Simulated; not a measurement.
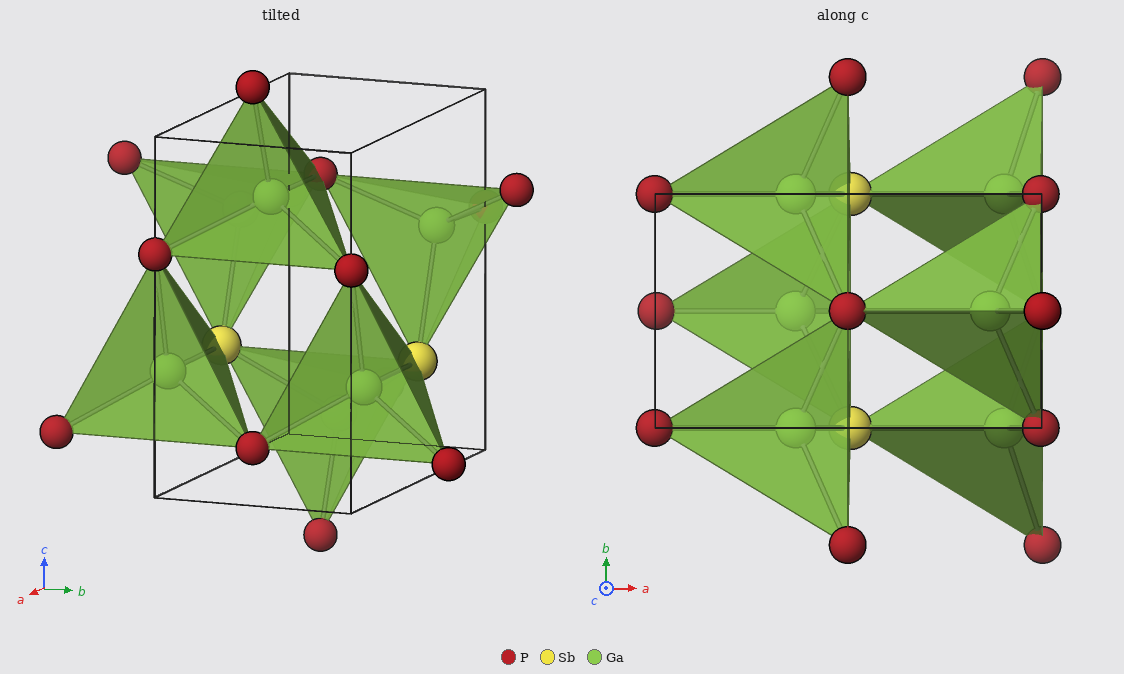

Polyhedral drawing of the structure, looking slightly off an axis and along the c axis. The box is the conventional unit cell; atoms on or close to its faces, edges and corners are drawn wherever they repeat. A few atoms beyond the faces are included.

Ga₄SbP₃, space group Pm (No. 6), a = 6.535 Å, b = 3.960 Å, c = 6.865 Å, α = 90.00°, β = 90.04°, γ = 90.00°. The structure was taken from a structure type filled with these elements by a generator (whether the compound takes this form wasn't checked). Earlier steps of the study, as a rule a relaxation of our own, may have changed the cell and positions, so they can lie some per cent off the listed ones. It went into a calculation with the program.

This one geometry was computed with an electronic-structure code (DFT, plane waves, PAW) at four levels of theory: HSE06, PBE with spin-orbit coupling, r2SCAN and PBE. It was relaxed beforehand with r2SCAN.

### Which level gives the highest pressure at this volume, and what does that say about its equilibrium volume?

Highest: PBE with spin-orbit coupling (2.3 GPa) and PBE (2.3 GPa), which points to the largest equilibrium volume. Lowest, with the smallest volume: HSE06 (0.4 GPa) and r2SCAN (0.0 GPa). Levels within 0.5 GPa of each other can't be told apart.

### How does the band gap change with the level of theory?

PBE with spin-orbit coupling: a gap of 0.06 eV, direct; PBE: a gap of 0.09 eV, direct; r2SCAN: a gap of 0.44 eV, direct; HSE06: a gap of 0.82 eV, direct.

### Collect the results in a table.

| level | cutoff (eV) | k-mesh of the run's cell | gap (eV) | pressure (GPa) |
| --- | --- | --- | --- | --- |
| HSE06 | 420 | 2×4×2 | 0.82 | 0.4 |
| PBE with spin-orbit coupling | 420 | 4×6×4 | 0.06 | 2.3 |
| r2SCAN | 500 | 4×6×4 | 0.44 | 0.0 |
| PBE | 420 | 4×6×4 | 0.09 | 2.3 |

Gaps are taken on the k-mesh, the band path or extra points of each run.

Run times: 4 timed runs behind this (inputs of 8 atoms) needed 21 s to 1.8 min of wall time each, on 4 threads of Arm Neoverse V2. Of these: r2SCAN single point, 21 s; PBE band structure, 24 s; HSE06 single point, 1.8 min. Launch command: `dft run input.yaml --threads 4 --pin off --max-ram 6451MiB --backend cpu --events-out ev --progress --plain --runs-dir out`. The times give a sense of scale, and aren't a controlled comparison. The hosts were shared with other jobs. The program was a development build.
